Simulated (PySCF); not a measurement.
**Spin–spin coupling calculation, with input and output: C6H6BSe (charge −1)**

- system: C6H6BSe, charge −1
- method: LC-wPBE/6-31G* indirect spin-spin coupling, non-relativistic, gas phase (PySCF 2.14.0)

The geometry comes from this level: GFN2-xTB. It belongs to a series of runs on one base structure; here: LC-wPBE/6-31G*; grid level 4; conv 1e-06.

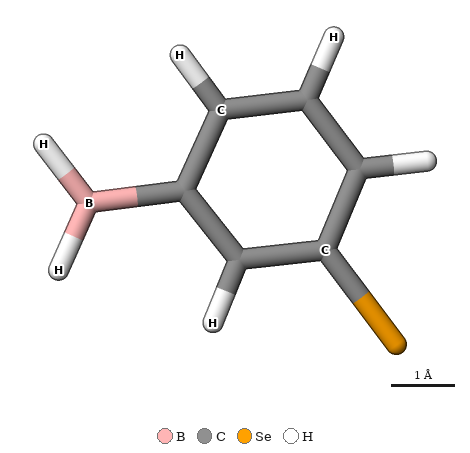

*The structure (stick view, seen on its broad side).*

Bond lengths as drawn: B–C 1.53 Å, B–H 1.17 to 1.18 Å, C–C 1.38 to 1.41 Å, C–H 1.08 Å and C–Se 1.88 Å.

The input
```
{"job": {"kind": "j", "xc": "LC-wPBE", "basis": "6-31G*", "scf": {"conv": 1e-06}, "grid": 4}, "charge": -1, "multiplicity": 1}
B      2.421697     0.289060     0.114010
C      0.907094     0.073522     0.038567
C      0.353256    -1.208886    -0.137873
C     -1.013265    -1.391214    -0.207037
C     -1.871633    -0.311564    -0.103189
C     -1.364689     0.973558     0.073018
Se    -2.528856     2.443448     0.218261
C      0.011807     1.146302     0.140846
H      2.875338     1.362066     0.255505
H      3.159769    -0.623842     0.029494
H      1.015451    -2.061968    -0.221347
H     -1.421671    -2.386757    -0.343934
H     -2.942268    -0.451055    -0.157201
H      0.397293     2.146859     0.278715
```

The first line tells a small driver script what to run in PySCF; the rest is the geometry in Å.

Machine: 1 CPU thread, shared host.

Launch command:
```bash
OMP_NUM_THREADS=1 python <driver script> task.json out
```

Output
```
final grid: 324192 points
cycle   1  E = -2657.7729057284  dE =  7.833e-01  |g| = 4.106e-01  |ddm| = 3.954e+00
cycle   2  E = -2657.8368228882  dE = -6.392e-02  |g| = 2.032e-01  |ddm| = 1.219e+00
cycle   3  E = -2657.8477054285  dE = -1.088e-02  |g| = 9.365e-02  |ddm| = 4.357e-01
cycle   4  E = -2657.8490054700  dE = -1.300e-03  |g| = 1.609e-02  |ddm| = 8.864e-02
cycle   5  E = -2657.8491182507  dE = -1.128e-04  |g| = 7.574e-03  |ddm| = 4.922e-02
cycle   6  E = -2657.8491352637  dE = -1.701e-05  |g| = 2.117e-03  |ddm| = 1.181e-02
cycle   7  E = -2657.8491382942  dE = -3.030e-06  |g| = 7.098e-04  |ddm| = 6.985e-03
cycle   8  E = -2657.8491387151  dE = -4.209e-07  |g| = 2.858e-04  |ddm| = 2.370e-03
converged SCF energy = -2657.8491387151

Indirect spin-spin couplings (Hz)
  i      j    bonds     total        FC       PSO       DSO        SD
  0 B    1 C    1     83.955    85.870    -2.111     0.233    -0.037
  0 B    2 C    2      7.763     6.830     0.308    -0.016     0.641
  0 B    3 C    3      3.639     3.833     0.157    -0.086    -0.263
  0 B    4 C    4      1.913     1.309     0.116    -0.072     0.561
  0 B    5 C    3      3.218     3.520     0.049    -0.046    -0.305
  0 B    7 C    2      7.615     6.614     0.400     0.000     0.601
  0 B    8 H    1    131.226   132.096    -1.905     0.553     0.482
  0 B    9 H    1    126.210   127.135    -1.914     0.555     0.435
  0 B   10 H    3      4.045     4.092    -0.084     0.037     0.000
  0 B   11 H    4      0.615     0.759     0.241    -0.373    -0.012
  0 B   12 H    5     -0.772    -0.686     0.264    -0.386     0.035
  0 B   13 H    3      4.423     4.395    -0.079     0.105     0.001
  1 C    2 C    1     78.536    83.681    -5.411     0.266         -
  1 C    3 C    2     -2.944    -2.812    -0.136     0.004         -
  1 C    4 C    3      8.186     7.872     0.290     0.024         -
  1 C    5 C    2     -3.878    -4.060     0.126     0.056         -
  1 C    7 C    1     74.033    79.813    -6.064     0.284         -
  1 C    8 H    2      0.751     1.336    -0.561    -0.024         -
  1 C    9 H    2      0.711     1.298    -0.564    -0.023         -
  1 C   10 H    2     -0.797     0.385    -0.973    -0.208         -
  1 C   11 H    3      6.267     6.564     0.144    -0.441         -
  1 C   12 H    4     -2.675    -2.593     0.282    -0.364         -
  1 C   13 H    2      1.169     2.314    -0.998    -0.147         -
  2 C    3 C    1     92.686    98.574    -6.130     0.242         -
  2 C    4 C    2     -7.873    -8.012     0.134     0.005         -
  2 C    5 C    3     12.322    11.877     0.391     0.054         -
  2 C    7 C    2     -4.685    -4.226    -0.481     0.023         -
  2 C    8 H    3      4.383     4.474     0.198    -0.289         -
  2 C    9 H    3      2.974     2.914    -0.033     0.093         -
  2 C   10 H    1    147.547   146.524    -0.006     1.028         -
  2 C   11 H    2     -4.033    -2.777    -0.954    -0.303         -
  2 C   12 H    3      9.302     9.535     0.209    -0.442         -
  2 C   13 H    3      7.448     7.718     0.155    -0.425         -
  3 C    4 C    1     86.339    92.184    -6.105     0.260         -
  3 C    5 C    2     -5.333    -5.516     0.132     0.051         -
  3 C    7 C    3      8.752     8.424     0.303     0.025         -
  3 C    8 H    4      1.695     1.784     0.163    -0.252         -
  3 C    9 H    4      0.833     0.878     0.140    -0.185         -
  3 C   10 H    2     -3.893    -2.641    -0.961    -0.290         -
  3 C   11 H    1    141.661   140.531     0.107     1.023         -
  3 C   12 H    2     -2.975    -1.871    -0.862    -0.243         -
  3 C   13 H    4     -2.844    -2.759     0.300    -0.385         -
  4 C    5 C    1     87.121    92.728    -5.973     0.365         -
  4 C    7 C    2      0.314    -0.207     0.488     0.033         -
  4 C    8 H    5     -1.073    -0.994     0.120    -0.198         -
  4 C    9 H    5     -1.198    -1.115     0.110    -0.194         -
  4 C   10 H    3      8.879     9.139     0.184    -0.444         -
  4 C   11 H    2     -4.066    -2.818    -1.008    -0.240         -
  4 C   12 H    1    159.801   158.985    -0.371     1.186         -
  4 C   13 H    3      6.046     6.124     0.338    -0.416         -
  5 C    7 C    1     86.686    92.294    -5.975     0.367         -
  5 C    8 H    4      0.901     0.883     0.095    -0.078         -
  5 C    9 H    4      1.817     1.849     0.128    -0.160         -
  5 C   10 H    4     -4.091    -4.083     0.281    -0.289         -
  5 C   11 H    3      7.354     7.471     0.211    -0.327         -
  5 C   12 H    2     -5.182    -4.171    -1.091     0.080         -
  5 C   13 H    2     -3.783    -2.799    -1.091     0.107         -
  7 C    8 H    3      2.974     2.874    -0.041     0.140         -
  7 C    9 H    3      4.267     4.319     0.205    -0.258         -
  7 C   10 H    3      6.762     7.075     0.117    -0.430         -
  7 C   11 H    4     -3.099    -2.969     0.248    -0.379         -
  7 C   12 H    3      5.972     6.028     0.363    -0.418         -
  7 C   13 H    1    159.697   159.023    -0.547     1.221         -
  8 H    9 H    2      0.252     1.502     0.601    -1.851         -
  8 H   11 H    5     -0.425     0.013     0.644    -1.082         -
  8 H   13 H    4      0.805     0.159    -0.789     1.435         -
  9 H   10 H    4      0.684     0.214    -0.747     1.216         -
  9 H   11 H    5     -0.562    -0.305     0.445    -0.702         -
  9 H   13 H    4      0.170     0.568     0.546    -0.944         -
 10 H   11 H    3      7.930     8.289    -0.095    -0.264         -
 10 H   12 H    4     -1.018    -0.375     1.029    -1.672         -
 10 H   13 H    4     -0.172     0.476     1.079    -1.727         -
 11 H   12 H    3      8.116     8.286    -0.075    -0.095         -
 11 H   13 H    5      0.510     1.177     1.076    -1.744         -
 12 H   13 H    4     -0.274     0.501     1.111    -1.886         -
```

Results in brief

| quantity | value |
| --- | --- |
| outcome | converged |
| total energy | −2657.849139 hartree |
| HOMO | −2.56 eV |
| LUMO | 3.92 eV |
| wall time | 52 s |
| peak memory | 0.79 GiB |

Remarks

Settings chosen away from the usual ones: LC-wPBE/6-31G*; grid level 4; conv 1e-06. Spin–orbit coupling is left out, which matters for the heavy atoms.

Hardware: one thread of Intel Xeon Platinum 8488C. The machine was shared with other jobs.
